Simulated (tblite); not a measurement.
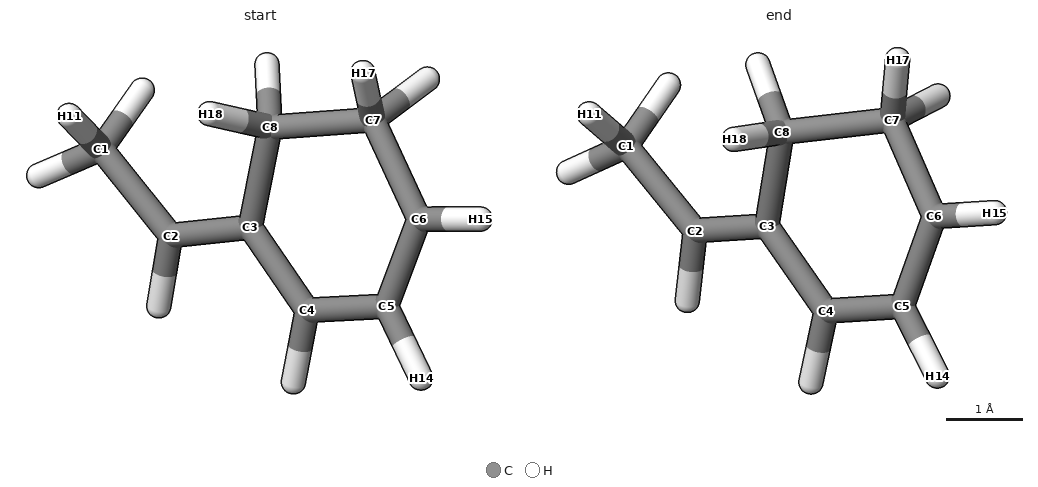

The structure of C$_{8}$H$_{11}$ (multiplicity 2) before (left) and after (right) a relaxation, at one scale.

Style: stick. Shown from a free direction.

Level of theory: tblite, GFN2-xTB geometry optimisation, gas phase. 

Summarise the run.

Over 82 geometry steps the energy falls by 0.246 eV. The largest move after the best rigid fit is that of an H atom, 0.50 Å. Largest moves by element: H 0.50 Å, C 0.19 Å. Some distances before and after: C–C 1.438 → 1.360 Å, C–C 1.364 → 1.409 Å, C–C 1.446 → 1.403 Å, C–C 1.334 → 1.357 Å. Among the angles between lasting bonds that change: C–C–C 120.4° → 116.6°, C–C–C 115.1° → 111.4°, C–C–C 115.1° → 112.1°. The run took 0.39 s on 1 thread of Arm Neoverse V2, on a shared host.
